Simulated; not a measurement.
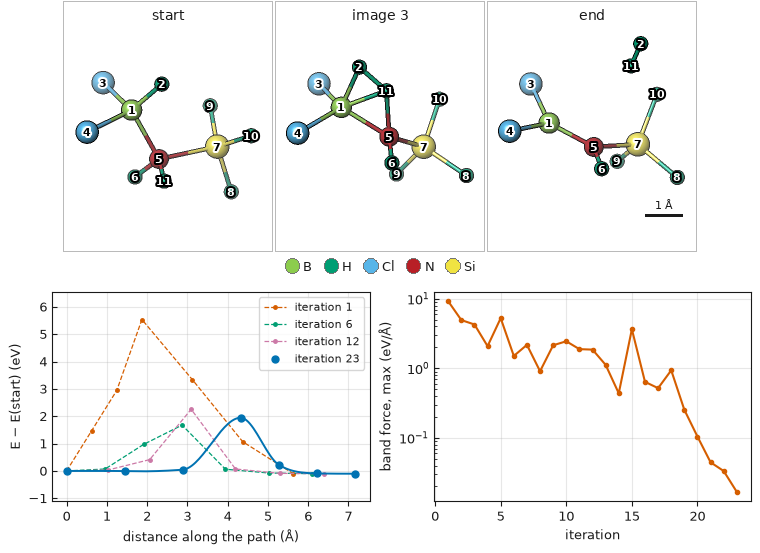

A nudged-elastic-band calculation for BSiNH6Cl2. Images are numbered from 0 (start) to 6 (end). The plot follows the band through its iterations. The picture is a ball-and-stick view, seen at a tilt.

All numbers below come from RKS B3LYP-D4/6-31G*. Settings: 5 movable images; climbing image; force threshold 0.03 eV/Å; iteration limit 60; starting path through a guess of the saddle point.

Question: Judge this run.

Answer: The result is final at these settings. The band converged in 23 iterations. The largest component of the band force went from 9.2 to 0.017 eV/Å. The climbing image converged on the top of the path. Its vibrational analysis gives one imaginary mode (1493i cm⁻¹), as a transition state must have. The first iteration put the highest image at 5.54 eV. The highest point, image 3, lies 1.94 eV above the start and 2.05 eV above the end; the end is at −0.10 eV relative to the start.

Wall-clock times: B3LYP-D4/6-31G* vibrational analysis, 86 s; B3LYP-D4/6-31G* path search (11 atoms), 3.5 min. They ran on 2 threads of Intel Xeon 6975P-C (Granite Rapids). The times give a sense of scale, and aren't a controlled comparison. The hosts were shared, so the times are rough. The program was a development build.
